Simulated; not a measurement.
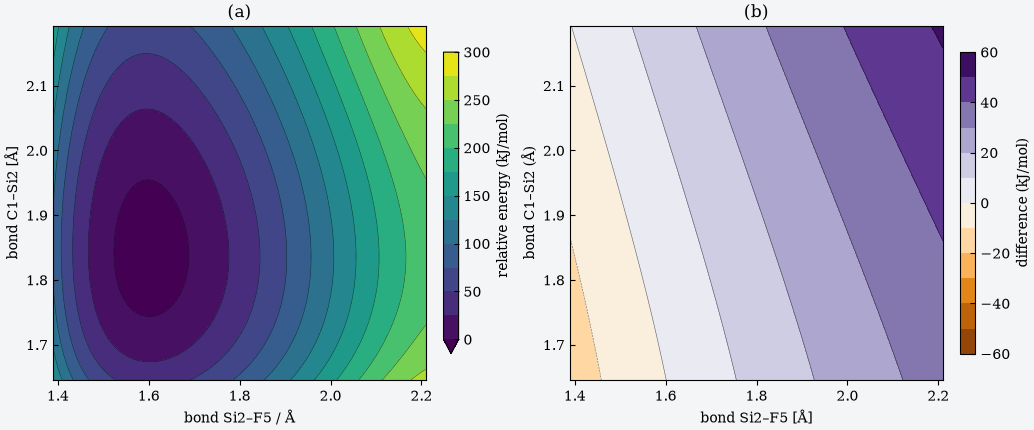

CH₃F₃Si, SMILES C[Si](F)(F)F. Two internal coordinates are moved rigidly from the geometry relaxed at PBE0-D4/def2-TZVP, all others fixed. The first coordinate is: bond Si2–F5; the second: bond C1–Si2. The scan uses a 5 × 5 grid. Points are written as (first, second). Energies: kJ/mol, counted from each map's own lowest point. These are results of RKS PBE-D4/def2-TZVPP, not measurements.

Panel (a): RKS PBE-D4/def2-TZVPP. Panel (b): the map at RKS PBE0-D4/def2-TZVPP less the map of (a), each from its own lowest point.

How does the change of method alter the landscape?

The difference runs from −15 kJ/mol at (1.389 Å, 1.645 Å) to 51 kJ/mol at (2.210 Å, 2.193 Å). The interpolated minimum moves from 1.6002 to 1.5817 Å in bond Si2–F5 and 1.8393 to 1.8267 Å in bond C1–Si2.

Wall times with 8 atoms in the input: PBE-D4/def2-TZVPP (25 runs), 1.3 to 3.4 s each; PBE0-D4/def2-TZVPP (25 runs), 1.7 to 3.4 s each. They ran on 4 threads (processor not recorded). This isn't a like-for-like benchmark. The program was a development build.
